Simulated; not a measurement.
# Mn on the C site in C: how the atoms around it move

Mn on the C site in C, a crystal with space group Fd3̄m: neutral, in a supercell of 128 atoms whose total spin moment was set to 1 μB. The atoms were relaxed with PBEsol.

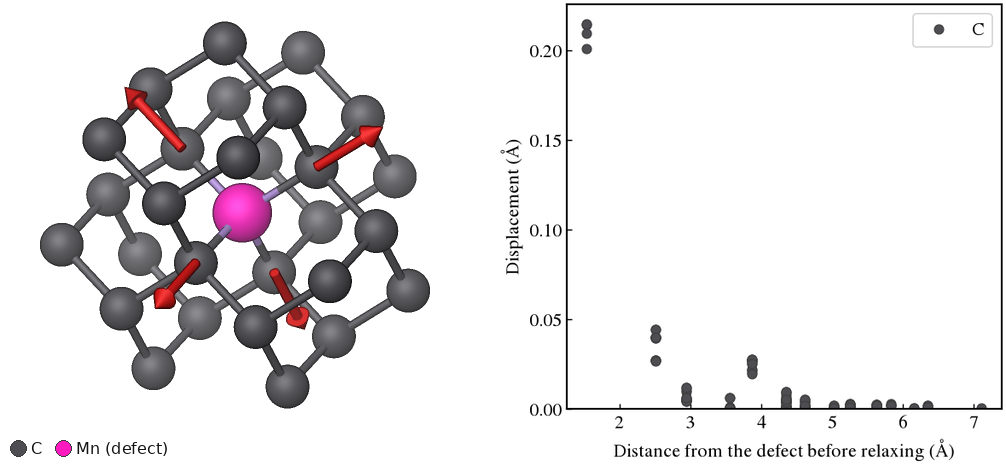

Left: the surroundings of the defect before relaxing, with arrows 7 times as long as the displacements. Right: how far each other atom moves.

The nearest neighbours of the Mn atom are four C. Their distance from it grows from 1.54 to 1.75 Å on average. The largest displacement of another atom is 0.21 Å; beyond 5.0 Å, half the shortest distance between a defect and its periodic image, no atom moves by more than 0.01 Å.

Cost of the run (relaxation of atoms, PBEsol, spin-polarised, MnC127, 128 atoms, k-mesh 1×1×1, cutoff 420 eV): 6.8 min of wall time on 4 threads of Arm Neoverse V1, shared host.
